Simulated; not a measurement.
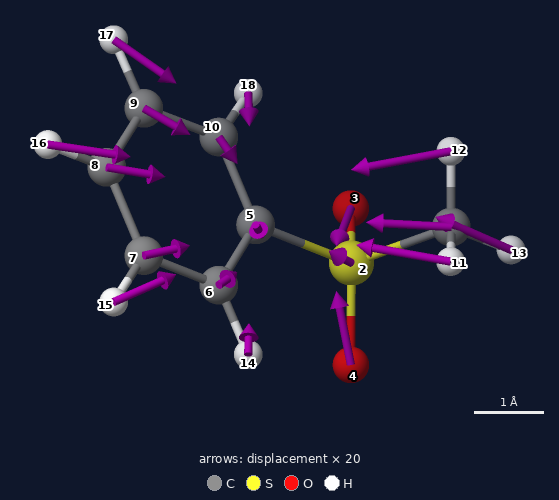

This is a relaxation of C7H8O2S. The starting structure is drawn; purple arrows show the displacements, 20 times their true length. The two geometries are superimposed by the best rigid fit.

A ball-and-stick model, seen at a tilt.

The start comes from PBE-D4/def2-SVP.

Method: RKS PBE0-D4/def2-TZVP. Settings: force threshold 0.005 eV/Å; at most 150 steps.

**What did the optimiser do to the structure, and how much energy did it gain?**

An H atom moves most after the best rigid fit: 0.075 Å. By element the largest moves are H 0.075 Å, C 0.063 Å, O 0.055 Å, S 0.025 Å. Some distances before and after: O–S 1.482 → 1.437 Å, C–S 1.810 → 1.769 Å, C–C 1.403 → 1.386 Å, C–H 1.101 → 1.084 Å. The energy falls by 0.242 eV in 6 geometry steps. The largest force component goes from 2.3 to 0.0041 eV/Å.

Time and hardware: a run of the PBE0-D4/def2-TZVP relaxation behind this (18 atoms in its input) took 11 s of wall time on one NVIDIA H100 GPU, with 4 threads of AMD EPYC 7R13. The host and GPU were shared, so the time is rough. The program was a development build.
